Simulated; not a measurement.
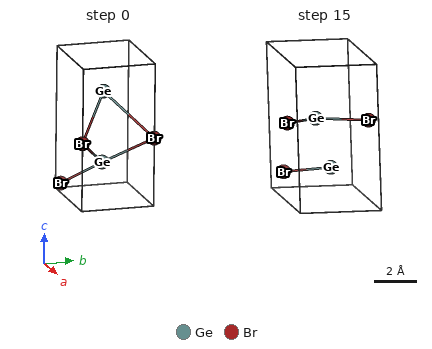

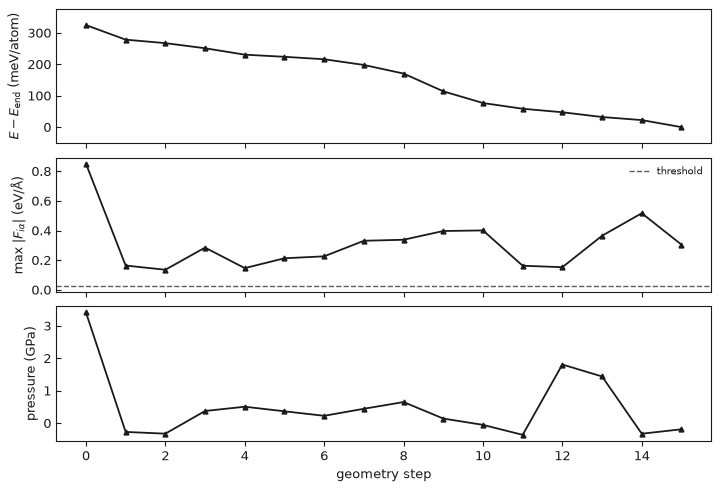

First and last geometry of a relaxation of solid GeBr (a generated structure, set up in P1) (coarse preliminary run), with the history of the run. Style: ball-and-stick. Shown: the cell of the calculation, from a free direction.

Level of theory: DFT PBE, scalar-relativistic, plane waves, PAW.

The input:
```yaml
crystal:
  lattice:
    - [0.057445189, 3.5156770517, 0.0605257993]
    - [-0.0754271358, 0.0605257993, 3.6241140622]
    - [7.3081987508, 0.1148903781, -0.1508542715]
  atoms:
    - { symbol: Ge, position: [0.5229264866, 0.4526440566, 0.2510903013] }
    - { symbol: Ge, position: [0.484989976, 0.4733742487, 0.7426057848] }
    - { symbol: Br, position: [0.0160567893, 0.0672119792, 0.0331604532] }
    - { symbol: Br, position: [-0.0239732519, 0.0067697156, 0.4731434606] }
basis:
  ecutwfc: 420
kpoints:
  mp_grid: { grid: [6, 6, 4] }
hamiltonian:
  xc: pbe
scf:
  occupations: { method: gaussian, width: 0.2 }
  lower_state_search: "off"
output:
  forces: true
  stress: true
  eigenvalues: true
relax:
  adjacent_minimum: "off"
  f_tol: 0.025
  max_steps: 60
  cell: { stress_tol: 0.25 }
```

Launched with:
```bash
dft run input.yaml --threads 1 --pin off --max-ram 2560MiB --backend cpu --events-out ev --progress --plain --runs-dir out
```

Question: Read the history and describe the run.

Answer: The run was cut off at its time limit before the relaxation converged, so the last structure is only a point on the way. The energy falls by 325 meV per atom in 15 geometry steps. The largest force component goes from 0.85 to 0.3 eV/Å. The pressure goes from 3.41 to −0.19 GPa. The largest move relative to the cell is that of Ge2, 1.47 Å along [0 −1 −3]. By element the largest moves are Ge 1.47 Å, Br 1.23 Å. Cell: a 3.517 → 3.957 Å (+12.5 %), b 3.625 → 4.119 Å (+13.6 %), c 7.311 → 7.635 Å (+4.4 %), α 92.4° → 97.9°, β 88.2° → 86.1°, γ 88.1° → 89.1°. Volume +32.2 %. Near-neighbour distances that change, for instance: Ge1–Br4 2.827 → 4.725 Å, Ge1–Br4 (another image) 3.029 → 4.804 Å, Ge2–Br3 3.321 → 5.077 Å, Ge2–Br3 (another image) 3.098 → 4.805 Å. Bonds break, among them: Ge1–Br4 (2.83 → 4.73 Å). Among the angles between lasting bonds that change: Br3–Ge1–Br3 80.5° → 95.7°, Ge1–Br3–Ge1 80.5° → 95.7°. The space group stays P1 (No. 1). The run took 9.7 min on 1 thread of Intel(R) Xeon(R) Processor @ 2.50GHz (Skylake/Cascade Lake), with other jobs on the host, peak memory 0.46 GiB.
